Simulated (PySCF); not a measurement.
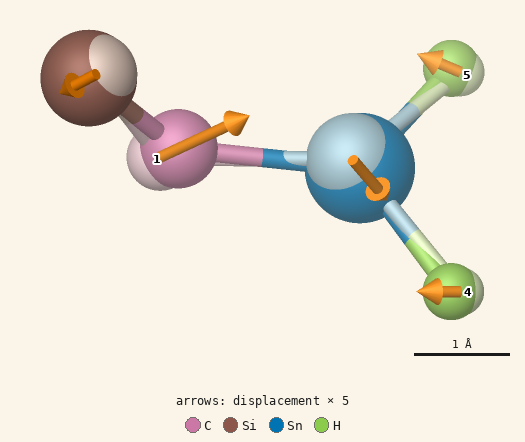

This is a relaxation of CH2SiSn. The starting structure is drawn faded, the final one solid; orange arrows show the displacements, magnified 5 times. The two geometries are superimposed by the best rigid fit.

The picture is a ball-and-stick view, seen at a tilt.

The calculation used RKS PBE0-D4/def2-TZVP, density fitting (PySCF 2.14.0). 

> Atoms of which element are displaced furthest, and by how much?

Carbon: up to 0.26 Å, against 0.17 Å for tin.

> What did the optimiser do to the structure, and how much energy did it gain?

The energy falls by 9.53 kcal/mol in 16 geometry steps. The C atom moves most after the best rigid fit: 0.26 Å. By element the largest moves are C 0.26 Å, Sn 0.17 Å, Si 0.11 Å, H 0.10 Å. Near-neighbour distances that change, for instance: H–Sn 1.825 → 1.709 Å, C–Si 1.773 → 1.674 Å, C–Sn 2.028 → 1.948 Å. Among the angles between lasting bonds that change: Si–C–Sn 113.5° → 135.3°, H–Sn–H 97.4° → 109.2°, C–Sn–H 128.7° → 125.4°.

Run time: the PBE0-D4/def2-TZVP relaxation behind this (5 atoms in its input) took 1.9 min of wall time on 2 threads of AMD EPYC 7B13. The host was shared with other jobs.
